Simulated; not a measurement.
Consider GaS/GaS (GaSe type bilayer).

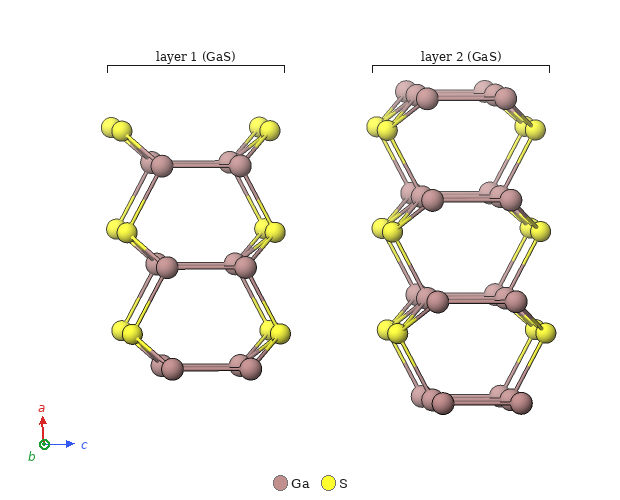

The structure (gallium pink, sulfur yellow). 3×2×1 cells are drawn. Some periodic images of atoms are drawn too.

The cell holds 8 atoms: 4 Ga and 4 S. Its edges and angles: a = 3.591 Å, b = 3.591 Å, c = 49.100 Å, α = 90.0°, β = 90.0°, γ = 120.0°. Regions: layer 1 (GaS), 4 atoms (2 Ga and 2 S); layer 2 (GaS), 4 atoms (2 Ga and 2 S). Vacuum lies along c.

```xyz
8
Lattice="3.5910 0.0000 0.0000 -1.7955 3.1099 0.0000 0.0000 0.0000 49.1000" Properties=species:S:1:pos:R:3
Ga    0.0000    2.0733   21.6240
Ga    0.0000    2.0733   19.1748
S     1.7955    1.0366   22.7150
S     1.7955    1.0366   18.0823
Ga    0.0000    0.0000   29.9252
Ga    0.0000    0.0000   27.4760
S     1.7955    1.0366   31.0177
S     1.7955    1.0366   26.3850
```

The structure was relaxed with PBE-D3(BJ). The runs that relaxed it are not among those shown.

Gaps computed with an electronic-structure code without a self-energy: PBE 2.23 eV and HSE06 2.97 eV.

Question: Estimate the G0W0@PBE gap with 6×6×1 mesh, 507 empty bands, screening to 55 eV, PAW set soft_1 files.

About 3.24 eV: on its mesh the run moves the gap from 2.24 eV by +1.02 eV, and the mesh misses the edges by 0.01 eV. Among the scalar-relativistic levels given, HSE06 is nearest (−0.27 eV). Bands and cutoff are finite, so the gap is not at the basis limit. The miss can reach some tenths of an eV and take either sign; the mesh is an error of its own. The mesh in the plane is coarse for a sheet; gap and any exciton binding can still move on denser ones. The many-body steps are scalar-relativistic: spin-orbit coupling is not in them.

Measured cost of the runs behind these results (GaS, 8 atoms, k-mesh 6×6×1, cutoff 420 eV), all on 4 threads of Arm Neoverse N1, shared host:

| run | level | empty bands | screening cutoff | frequencies | wall time |
| --- | --- | --- | --- | --- | --- |
| SCF and bands | PBE | – | – | – | 18 s |
| G0W0 | PBE | 507 | 55 eV | contour deformation | 12 min |
| SCF and bands | HSE06 | – | – | – | 6.1 min |

[Paths, hosts, dates, memory and timing lines, banners, echoed tables and standing remarks are left out of the program output.]

[Logs are printed without paths, hosts, clocks, repeated set-up lines and the standing remarks that a program may print on its own settings, such as how far it seeks lower states.]

[Runs of the session that timed out or met a known fault of the program may be left out.]

[Cells called generated may have been cut or substituted from an entry of the Crystallography Open Database or the Materials Project.]

[Hosts, paths, dates, database ids (printed as entryN), source tags and the programs' standing remarks are cut or masked in the printed files.]
